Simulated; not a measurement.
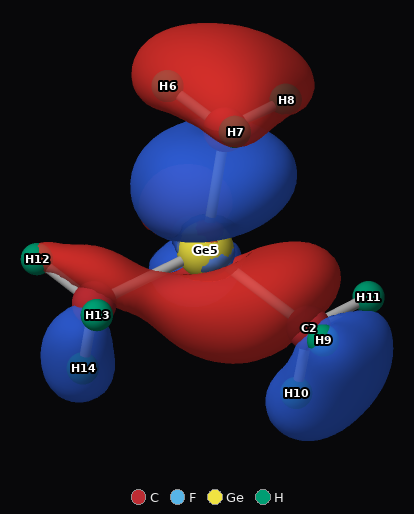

Figure. C3H9FGe (SMILES [CH3][Ge]([CH3])([CH3])[F]). The HOMO at ±0.08 Å⁻³ᐟ² (red and blue are the two phases), seen across its widest extent.

Geometry: r2SCAN-D4/def2-SVP.

All numbers below come from an electronic-structure code, isolated molecule in a Gaussian basis; Kohn-Sham density functional theory, functional PBE0.

```xyz
14

C     0.0247    0.6751    0.4644
C    -2.7974   -0.7709    1.1351
C    -2.2905    0.5121   -1.7980
F    -0.8405   -1.8507   -0.7900
Ge   -1.4951   -0.3137   -0.2308
H     0.7764    0.8264   -0.3248
H    -0.2905    1.6618    0.8387
H     0.4947    0.1230    1.2922
H    -3.2601    0.1374    1.5521
H    -3.5921   -1.4027    0.7107
H    -2.3140   -1.3229    1.9552
H    -1.5290    0.6675   -2.5771
H    -2.7316    1.4885   -1.5426
H    -3.0832   -0.1310   -2.2089
```

### Where does this orbital lie, and at what energy?

By Hirshfeld shares it lies mainly on C1 (about 30 %), Ge5 (about 20 %), C2 (about 20 %) and F4 (about 10 %). It is one of a degenerate set, so its orientation is arbitrary. Its energy is −8.54 eV.

Time and hardware: the run behind this (14 atoms in its input) took 16 s (wall time) on 2 threads of Intel Xeon at 2.5 GHz (Skylake/Cascade Lake). Command: `dft run input.yaml --threads 2 --pin off --max-ram 4350MiB --events-out events.jsonl --progress --plain --runs-dir runs`. The host was shared, so the time is rough. The program was a development build.
